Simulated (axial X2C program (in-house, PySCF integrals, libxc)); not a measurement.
# Run report: ReP⁻, relativistic diatomic calculation

- system: ReP⁻, single determinant with Ω = 5/2.
- method: HF, two-component X2C with atomic mean-field Coulomb and Gaunt terms, Re dyall-acv3z, P dyall-av3z (cores contracted) (axial X2C program (in-house, PySCF integrals, libxc))

### The input
```
{"zs": [75, 15], "q": -1, "bas": ["dyall-acv3z", "dyall-av3z"], "levels": ["PBE0", "HF", "PBE50"], "cc": true, "r0": 2.21, "thr": -2.0, "nmax": 90, "npts": 10, "nst": 2, "ntry": 6}
```

The line is the task of a batch: nuclear charges, charge, bases, the levels to run, a first guess of the distance and further settings. This report covers HF with spin-orbit coupling. The log is that of the reference distance 2.111 Å.

Hardware: 1 thread of Arm Neoverse V2, 24 GiB of memory available, shared host.

The run was one of a batch that the task file lists, launched with:
```bash
python <driver script> task.json out
```

### Log
```
two-component X2C + atomic mean field  HF
basis functions 256  fitting functions 1265  grid points 5078
iter        total energy     max residual
   1     -17029.098482746     1.10e+00
   2     -17029.154768361     1.46e-02
   3     -17029.164768573     1.19e-02
   4     -17029.170099964     8.05e-03
   5     -17029.176040687     5.53e-03
   6     -17029.180698291     5.85e-03
   7     -17029.188855726     3.30e-03
   8     -17029.191818990     3.44e-03
   9     -17029.194274828     3.56e-03
  10     -17029.196886884     3.44e-03
  11     -17029.198939404     2.95e-03
  12     -17029.200596280     2.60e-03
  13     -17029.203159852     1.75e-03
  14     -17029.204644672     1.29e-03
  15     -17029.205281533     1.05e-03
  16     -17029.205761252     6.65e-04
  17     -17029.205847745     6.81e-04
  18     -17029.206041794     3.87e-04
  19     -17029.206113879     3.12e-04
  20     -17029.206180278     3.56e-04
  21     -17029.206202582     2.12e-04
  22     -17029.206211825     1.56e-04
  23     -17029.206215530     1.40e-04
  24     -17029.206219959     5.88e-05
  25     -17029.206221849     4.78e-05
  26     -17029.206222701     5.33e-05
  27     -17029.206222981     2.23e-05
  28     -17029.206223071     1.66e-05
  29     -17029.206223104     6.82e-06
  30     -17029.206223110     3.75e-06
  31     -17029.206223112     2.42e-06
  32     -17029.206223115     1.80e-06
  33     -17029.206223116     1.26e-06
converged
one-electron -23935.43823959  Coulomb 6993.33671289  exact exchange -354.37684642  xc functional 0.00000000  nuclear repulsion 282.01059322  atomic mean-field constant -14.73844322
```

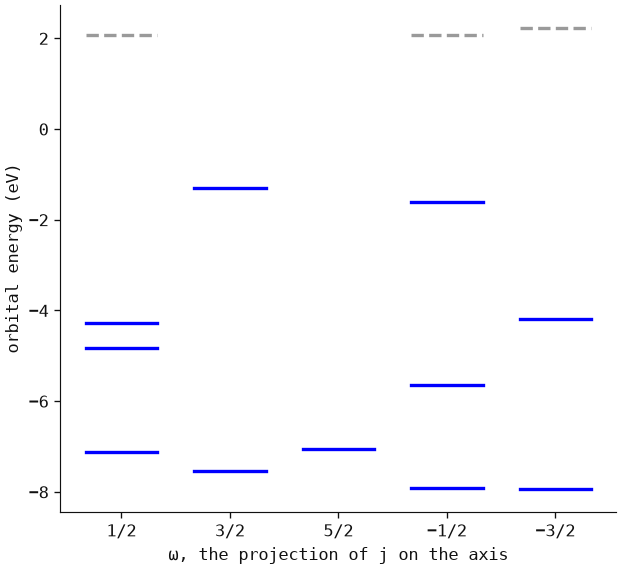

**Figure 1.** Orbital energies near the frontier at 2.11 Å, filled (solid) and empty (dashed). The highest filled spinor (3/2; 46 % P p, 46 % Re p) lies at −1.30 eV, the lowest empty one (1/2; 95 % Re p, 4 % Re s) at 2.08 eV.

### What the run reported

| quantity | value |
| --- | --- |
| outcome | not converged in a step after the SCF shown |
| wall time | 8.6 s |

### What went wrong

The SCF whose log is shown converged, but a later step did not. The run therefore gave no full result. Hartree–Fock lacks correlation, so it usually binds too weakly.
